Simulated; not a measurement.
# An O vacancy in spinel MgGa2O4, 55 atoms, charge 0

Aim: the barrier for an atom's jump, from a relaxed start and a climbing-image band; single points by other levels frame it (PBEsol and HSE06).

All numbers are computed with an electronic-structure code (PAW, plane waves).

## Step 1: The system as built

55 atoms (8 Mg, 16 Ga, 31 O); a = 8.360 Å, b = 8.360 Å, c = 8.360 Å, α = 90.00°, β = 90.00°, γ = 90.00°. All atoms were shaken off their sites by about 0.02 Å along each axis; atoms next to an added one may be pushed further to make room. Defect site 1: (0.489, 0.489, 0.261).

The runs, in order: (2) PBEsol relaxation at the single k point (¼, ¼, ¼), on 1 × NVIDIA GB200 with 8 threads of Arm Neoverse-V2; (3) HSE06 single point at the single k point (¼, ¼, ¼), on 1 × NVIDIA GB200 with 8 threads of Arm Neoverse-V2; (4) PBEsol band at the single k point (¼, ¼, ¼), on 1 × NVIDIA GB200 with 8 threads of Arm Neoverse-V2; (5) HSE06 single point at the single k point (¼, ¼, ¼), on 1 × NVIDIA GB200 with 8 threads of Arm Neoverse-V2.

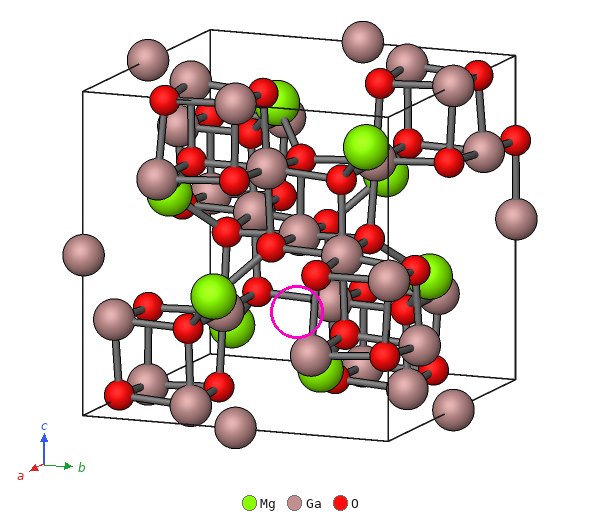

The starting cell, seen slightly off an axis (magnesium green, gallium pink, oxygen red). Rings mark the defect. Atoms on faces are repeated.

## Step 2: Relaxation of the positions (PBEsol)

Contents of in.yaml:

```yaml
crystal:
  lattice:
    - [8.359967, 0.000000, 0.000000]
    - [0.000000, 8.359967, 0.000000]
    - [0.000000, 0.000000, 8.359967]
  atoms:
    - { symbol: Mg, position: [0.871778, 0.375407, 0.372883] }
    - { symbol: Mg, position: [0.373562, 0.874994, 0.379089] }
    - { symbol: Mg, position: [0.375573, 0.375601, 0.875531] }
    - { symbol: Mg, position: [0.128333, 0.125408, 0.123107] }
    - { symbol: Mg, position: [0.879174, 0.877762, 0.874593] }
    - { symbol: Mg, position: [0.626032, 0.623018, 0.120614] }
    - { symbol: Mg, position: [0.619384, 0.125816, 0.622884] }
    - { symbol: Mg, position: [0.122619, 0.626985, 0.628014] }
    - { symbol: Ga, position: [0.495871, 0.003608, 0.000874] }
    - { symbol: Ga, position: [0.750601, 0.250114, 0.002873] }
    - { symbol: Ga, position: [0.749616, 0.999022, 0.248579] }
    - { symbol: Ga, position: [0.999764, 0.500253, 0.001801] }
    - { symbol: Ga, position: [0.249229, 0.749590, 0.998816] }
    - { symbol: Ga, position: [0.999464, 0.002689, 0.495231] }
    - { symbol: Ga, position: [0.498940, 0.502094, 0.502655] }
    - { symbol: Ga, position: [0.246589, 0.247505, 0.503777] }
    - { symbol: Ga, position: [0.249556, 0.501421, 0.249912] }
    - { symbol: Ga, position: [0.500633, 0.252528, 0.248375] }
    - { symbol: Ga, position: [0.752753, 0.746937, 0.505787] }
    - { symbol: Ga, position: [0.246835, 0.999090, 0.749964] }
    - { symbol: Ga, position: [0.747620, 0.498894, 0.754355] }
    - { symbol: Ga, position: [0.997995, 0.747062, 0.244487] }
    - { symbol: Ga, position: [0.002078, 0.246148, 0.749394] }
    - { symbol: Ga, position: [0.497681, 0.750203, 0.751425] }
    - { symbol: O, position: [0.511712, 0.011586, 0.242016] }
    - { symbol: O, position: [0.740854, 0.236826, 0.238302] }
    - { symbol: O, position: [0.509569, 0.241741, 0.014521] }
    - { symbol: O, position: [0.736505, 0.010268, 0.014097] }
    - { symbol: O, position: [0.009245, 0.507721, 0.237870] }
    - { symbol: O, position: [0.237557, 0.740241, 0.239626] }
    - { symbol: O, position: [0.017367, 0.738691, 0.012046] }
    - { symbol: O, position: [0.236803, 0.508154, 0.008964] }
    - { symbol: O, position: [0.010773, 0.004549, 0.740270] }
    - { symbol: O, position: [0.240127, 0.233925, 0.744631] }
    - { symbol: O, position: [0.014954, 0.238891, 0.509690] }
    - { symbol: O, position: [0.241024, 0.009719, 0.508531] }
    - { symbol: O, position: [0.258008, 0.263319, 0.261877] }
    - { symbol: O, position: [0.491538, 0.261072, 0.490037] }
    - { symbol: O, position: [0.261734, 0.494128, 0.488977] }
    - { symbol: O, position: [0.506191, 0.509864, 0.737799] }
    - { symbol: O, position: [0.736648, 0.737262, 0.736089] }
    - { symbol: O, position: [0.512565, 0.736067, 0.511244] }
    - { symbol: O, position: [0.735773, 0.507370, 0.510099] }
    - { symbol: O, position: [0.758559, 0.758415, 0.264950] }
    - { symbol: O, position: [0.991959, 0.985828, 0.259620] }
    - { symbol: O, position: [0.986788, 0.760643, 0.490741] }
    - { symbol: O, position: [0.762322, 0.989032, 0.481691] }
    - { symbol: O, position: [0.759944, 0.256473, 0.758439] }
    - { symbol: O, position: [0.988102, 0.491734, 0.761557] }
    - { symbol: O, position: [0.986106, 0.263369, 0.991188] }
    - { symbol: O, position: [0.758908, 0.490184, 0.987752] }
    - { symbol: O, position: [0.259494, 0.757385, 0.758912] }
    - { symbol: O, position: [0.490758, 0.987247, 0.762969] }
    - { symbol: O, position: [0.490912, 0.762302, 0.988435] }
    - { symbol: O, position: [0.265554, 0.987818, 0.988273] }
  symmetry: { detect: false }
kpoints:
  mp_grid: { grid: [1, 1, 1], shift: [0.25, 0.25, 0.25] }
hamiltonian:
  xc: pbesol
scf:
  occupations: { method: fermi_dirac, width: 0.01 }
relax:
  f_tol: 0.03
  max_steps: 80
  escape_saddle: false
  adjacent_minimum: "off"
output:
  forces: true
  eigenvalues: true
  populations: true
```

On the command line:

```bash
> dft run in.yaml --threads 8 --pin off --max-ram 118750MiB --runs-dir r --events-out ev --progress --plain --backend cuda --devices 0, --max-vram 170GiB
```

From the report of the run (the log itself wasn't saved):

```
                           item             value
                    plane waves             11459
                       k points                 1
                          bands               292
                      electrons               474
SCF iterations of the last step                 7
               free energy (eV)       -92612.7756
        E at zero smearing (eV)       -92612.7756
              Fermi energy (eV)            10.540
           largest force (eV/Å)  0.023 on atom 32
```

Run time: 3.2 s. Hardware: 1 × NVIDIA GB200 with 8 threads of Arm Neoverse-V2, shared host; peak host memory 1.8 GiB.

Recorded steps of the relaxation:

```
accepted step  energy change (eV)  largest force component (eV/Å)  SCF cycles
            1               0.000                           1.044           6
            2              -0.405                           0.580           6
            3              -0.591                           0.175           6
            4              -0.598                           0.086           6
            5              -0.600                           0.017           7
```

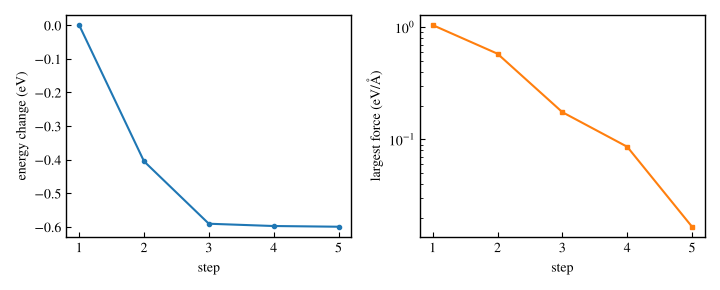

Energy and largest force component along the relaxation.

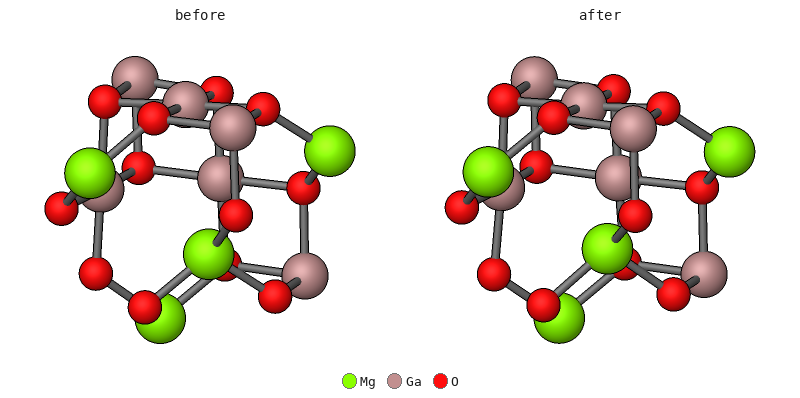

The atoms within about 4 Å of the defect, before and after.

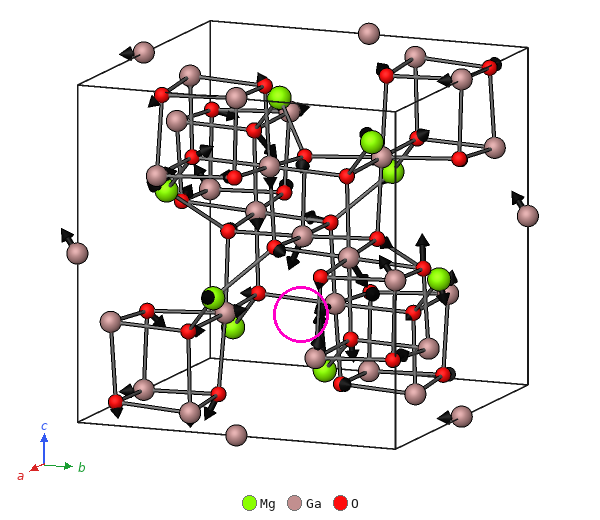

The relaxed cell; black arrows show the larger shifts of the atoms, drawn 15 times longer.

Neighbours of the vacant site, before and after:

| atom | before (Å) | after (Å) | own shift (Å) |
| --- | --- | --- | --- |
| Mg6 | 1.990 | 1.883 | 0.113 |
| Ga17 | 2.005 | 1.944 | 0.062 |
| Ga18 | 1.980 | 1.944 | 0.037 |
| Ga15 | 2.023 | 1.967 | 0.061 |
| O39 | 2.689 | 2.702 | 0.059 |
| O37 | 2.697 | 2.703 | 0.033 |
| O38 | 2.698 | 2.704 | 0.035 |
| O42 | 2.947 | 2.952 | 0.029 |

At the single k point (¼, ¼, ¼) the filled levels end at 9.318 eV and the empty ones begin at 11.761 eV, a spacing of 2.44 eV. This point lies off Γ, so the spacing can exceed the gap by much.

## Step 3: Single point with HSE06

Contents of in.yaml:

```yaml
crystal:
  lattice:
    - [8.359967, 0.000000, 0.000000]
    - [0.000000, 8.359967, 0.000000]
    - [0.000000, 0.000000, 8.359967]
  atoms:
    - { symbol: Mg, position: [0.877186, 0.375420, 0.374508] }
    - { symbol: Mg, position: [0.375537, 0.877099, 0.374509] }
    - { symbol: Mg, position: [0.375115, 0.375010, 0.872987] }
    - { symbol: Mg, position: [0.123974, 0.123885, 0.125108] }
    - { symbol: Mg, position: [0.873701, 0.873602, 0.875969] }
    - { symbol: Mg, position: [0.618669, 0.618630, 0.131013] }
    - { symbol: Mg, position: [0.625104, 0.123782, 0.625823] }
    - { symbol: Mg, position: [0.123949, 0.624963, 0.625758] }
    - { symbol: Ga, position: [0.499488, 0.999654, 0.001143] }
    - { symbol: Ga, position: [0.749714, 0.249638, 0.000015] }
    - { symbol: Ga, position: [0.748557, 0.999473, 0.250059] }
    - { symbol: Ga, position: [0.999722, 0.499403, 0.001118] }
    - { symbol: Ga, position: [0.249731, 0.749640, 0.999973] }
    - { symbol: Ga, position: [0.999079, 0.998966, 0.500237] }
    - { symbol: Ga, position: [0.499462, 0.499203, 0.496034] }
    - { symbol: Ga, position: [0.248823, 0.248722, 0.500622] }
    - { symbol: Ga, position: [0.256775, 0.499872, 0.249617] }
    - { symbol: Ga, position: [0.500011, 0.256752, 0.249720] }
    - { symbol: Ga, position: [0.749449, 0.749325, 0.499670] }
    - { symbol: Ga, position: [0.249361, 0.999215, 0.750380] }
    - { symbol: Ga, position: [0.748927, 0.499571, 0.750362] }
    - { symbol: Ga, position: [0.999573, 0.748468, 0.250052] }
    - { symbol: Ga, position: [0.999319, 0.249249, 0.750392] }
    - { symbol: Ga, position: [0.499673, 0.748793, 0.750332] }
    - { symbol: O, position: [0.510817, 0.015132, 0.238930] }
    - { symbol: O, position: [0.739554, 0.239807, 0.238830] }
    - { symbol: O, position: [0.511492, 0.239462, 0.009719] }
    - { symbol: O, position: [0.737986, 0.011212, 0.011347] }
    - { symbol: O, position: [0.015156, 0.510751, 0.238915] }
    - { symbol: O, position: [0.239950, 0.739388, 0.238827] }
    - { symbol: O, position: [0.011346, 0.737884, 0.011323] }
    - { symbol: O, position: [0.239548, 0.511385, 0.009690] }
    - { symbol: O, position: [0.010170, 0.010043, 0.739307] }
    - { symbol: O, position: [0.237700, 0.237598, 0.739306] }
    - { symbol: O, position: [0.010310, 0.237517, 0.511634] }
    - { symbol: O, position: [0.237614, 0.010206, 0.511622] }
    - { symbol: O, position: [0.260180, 0.260114, 0.262388] }
    - { symbol: O, position: [0.487414, 0.260175, 0.490135] }
    - { symbol: O, position: [0.260392, 0.487302, 0.490038] }
    - { symbol: O, position: [0.510871, 0.510761, 0.735637] }
    - { symbol: O, position: [0.738008, 0.737887, 0.738322] }
    - { symbol: O, position: [0.510971, 0.738711, 0.509638] }
    - { symbol: O, position: [0.738902, 0.510844, 0.509687] }
    - { symbol: O, position: [0.759253, 0.759156, 0.260752] }
    - { symbol: O, position: [0.987336, 0.987203, 0.260878] }
    - { symbol: O, position: [0.988010, 0.760398, 0.488616] }
    - { symbol: O, position: [0.760530, 0.987880, 0.488621] }
    - { symbol: O, position: [0.760782, 0.261229, 0.761448] }
    - { symbol: O, position: [0.987550, 0.488175, 0.761958] }
    - { symbol: O, position: [0.988334, 0.261092, 0.989206] }
    - { symbol: O, position: [0.759390, 0.488733, 0.990738] }
    - { symbol: O, position: [0.261333, 0.760640, 0.761426] }
    - { symbol: O, position: [0.488245, 0.987421, 0.761960] }
    - { symbol: O, position: [0.488839, 0.759326, 0.990723] }
    - { symbol: O, position: [0.261154, 0.988208, 0.989210] }
  symmetry: { detect: false }
kpoints:
  mp_grid: { grid: [1, 1, 1], shift: [0.25, 0.25, 0.25] }
hamiltonian:
  xc: hse06
scf:
  occupations: { method: fermi_dirac, width: 0.01 }
output:
  forces: true
  eigenvalues: true
  populations: true
  eigenstates: { kpoints: [[0.25, 0.25, 0.25]], e_range: [-6.0, 6.0], localisation: true }
```

On the command line:

```bash
> dft run in.yaml --threads 8 --pin off --max-ram 118750MiB --runs-dir r --events-out ev --progress --plain --backend cuda --devices 0, --max-vram 170GiB
```

The log of this run was not kept. Its report gave:

| item | value |
| --- | --- |
| plane waves | 11459 |
| k points | 1 |
| bands | 292 |
| electrons | 474 |
| SCF iterations | 15 |
| outer exchange loops | 2 |
| free energy (eV) | -93552.1572 |
| E at zero smearing (eV) | -93552.1572 |
| Fermi energy (eV) | 10.645 |
| largest force (eV/Å) | 0.128 on atom 35 |

Wall time 9 s (1 × NVIDIA GB200 with 8 threads of Arm Neoverse-V2, shared host); peak host memory 2.6 GiB.

At the single k point (¼, ¼, ¼) the filled levels end at 8.866 eV and the empty ones begin at 12.423 eV, a spacing of 3.56 eV. This point lies off Γ, so the spacing can exceed the gap by much.

Frontier states and how far they spread:

```
level (eV)  spin  filling  atoms sharing it  main element  its share  largest atom
      0.00  both     2.00              11.6             O       0.43   Ga18 (0.14)
      3.56  both     0.00              43.2             O       0.54             –
```

The largest force by HSE06 is 0.13 eV/Å, on O35: the geometry is not this level's minimum.

[end of part 1 of 2]
